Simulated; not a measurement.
CH$_{6}$FNOSi

Input file:

```
crystal:
  periodic: [false, false, false]
  atoms:
    - {symbol: C, position_ang: [-2.675159, -0.116516, -0.484395]}
    - {symbol: F, position_ang: [-1.317802, 1.047290, -2.649269]}
    - {symbol: N, position_ang: [0.114076, -0.776340, -1.088891]}
    - {symbol: O, position_ang: [-0.434733, 1.822131, -0.362459]}
    - {symbol: Si, position_ang: [-1.045354, 0.490354, -1.141579]}
    - {symbol: H, position_ang: [-3.067411, -0.944972, -1.096552]}
    - {symbol: H, position_ang: [-3.418272, 0.695974, -0.506824]}
    - {symbol: H, position_ang: [-2.585622, -0.470814, 0.554613]}
    - {symbol: H, position_ang: [1.052633, -0.624698, -1.448089]}
    - {symbol: H, position_ang: [-0.178967, -1.735599, -1.248015]}
    - {symbol: H, position_ang: [0.083950, 1.640968, 0.429006]}
basis:
  gaussian:
    orbitals: def2-TZVPD
total_charge: 0
magnetization:
  spin_polarized: false
hamiltonian:
  xc: pbe0
output: {forces: true, orbitals: {seedname: orbitals}}
```

Run with:

```sh
dft run input.yaml --threads 2 --pin off --max-ram 4350MiB --events-out events.jsonl --progress --plain --runs-dir runs
```

Geometry: B3LYP-D3(BJ)/def2-SVP.

The calculation used isolated molecule in a Gaussian basis; Kohn-Sham density functional theory, functional PBE0.

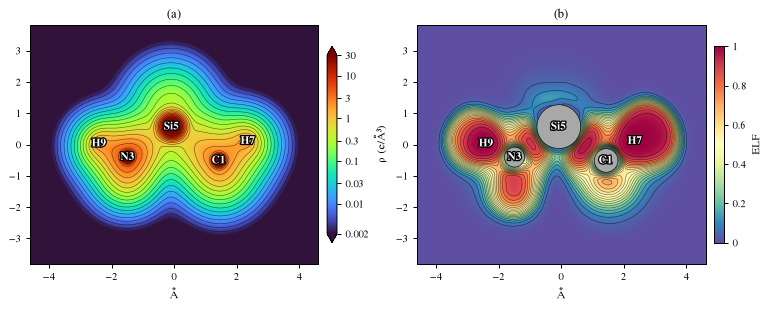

Figure 1. (a) total electron density; (b) ELF on the plane of atoms Si5, N3 and H9. Grey discs cover the atomic cores in the ELF map.

Read the bonding off the picture.

- Atoms in the plane: C, N, Si and H.
- Si–N (1.72 Å): ρ at the midpoint is about 1.2 e/Å³; the ELF peaks at about 0.90 between the atoms; a shared but strongly polarised pair.
- C–Si (1.86 Å): ρ is about 1 e/Å³ halfway; the ELF peaks at about 0.95 between the atoms: a shared electron pair.
- N–H (1.02 Å): ρ is about 2.8 e/Å³ halfway; the ELF climbs to about 1 towards the hydrogen, as it does in any bond to H: an ordinary covalent bond to hydrogen.
- C–H (1.10 Å): ρ is about 1.9 e/Å³ halfway; the ELF climbs to about 1 towards the hydrogen (a covalent bond by its length).

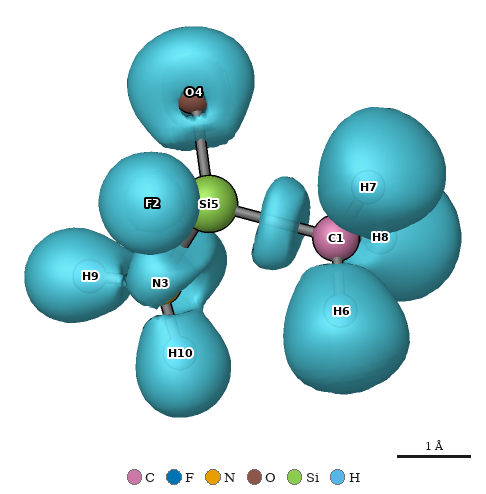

Figure 2. Isosurface of the electron localisation function at 0.8 (cyan), seen at an oblique angle. Core shells and regions of very low density are left out.

Describe the localisation domains.

The ELF exceeds this value in one region between bonded C–Si atoms (shared pairs), three regions around hydrogen nuclei, one region wrapped around F (its lone pairs, merged into a ring or cap), one joined region spread over several atoms (H, N), in which their bonds and any lone pairs are merged and one joined region spread over several atoms (H, O), in which their bonds and any lone pairs are merged. Profiles from the grid: Si–F (1.63 Å): the ELF peaks at about 0.85 in the valence shell of F, 0.7 Å from its nucleus, and is about 0.50 at the midpoint. Si–O (1.66 Å): the ELF peaks at about 0.85 between the atoms (a shared but strongly polarised pair).

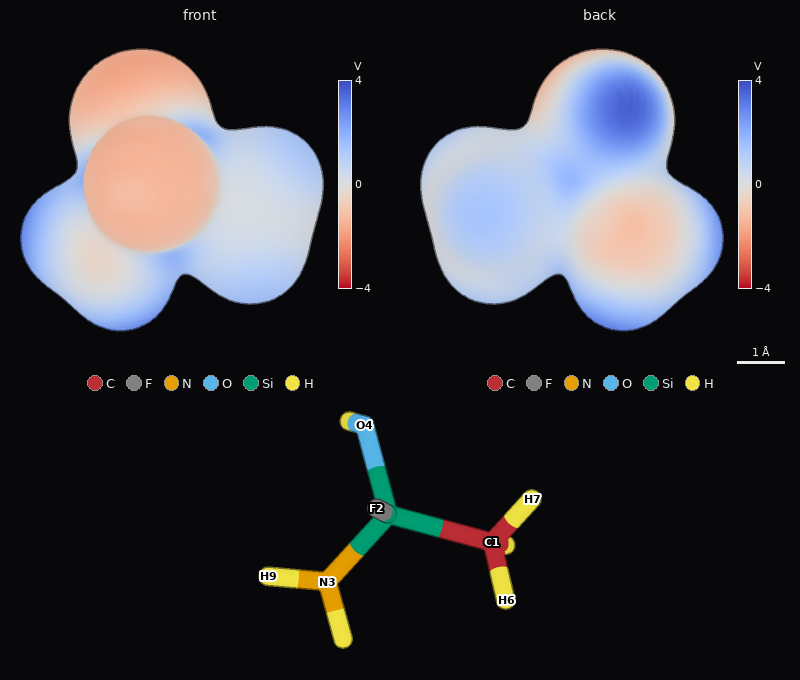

Figure 3. The molecular electrostatic potential painted on the density surface at 0.004 e/bohr³, seen from the front and from behind; the colour scale runs from red (negative) to blue (positive). The bare structure is drawn below in the same view.

Describe the electrostatic potential map.

The most negative region (about −1.7 V) lies over O4, the most positive (about +3.5 V) over H11. O4 is a likely acceptor of a hydrogen bond.

What dipole moment does the calculation give?

Its dipole moment is 3.02 D.

Timing: the run behind this (11 atoms in its input) took 33 s of wall time on 2 threads of AMD EPYC (Zen 3). The host was shared, so the time is rough. The program was a development build.
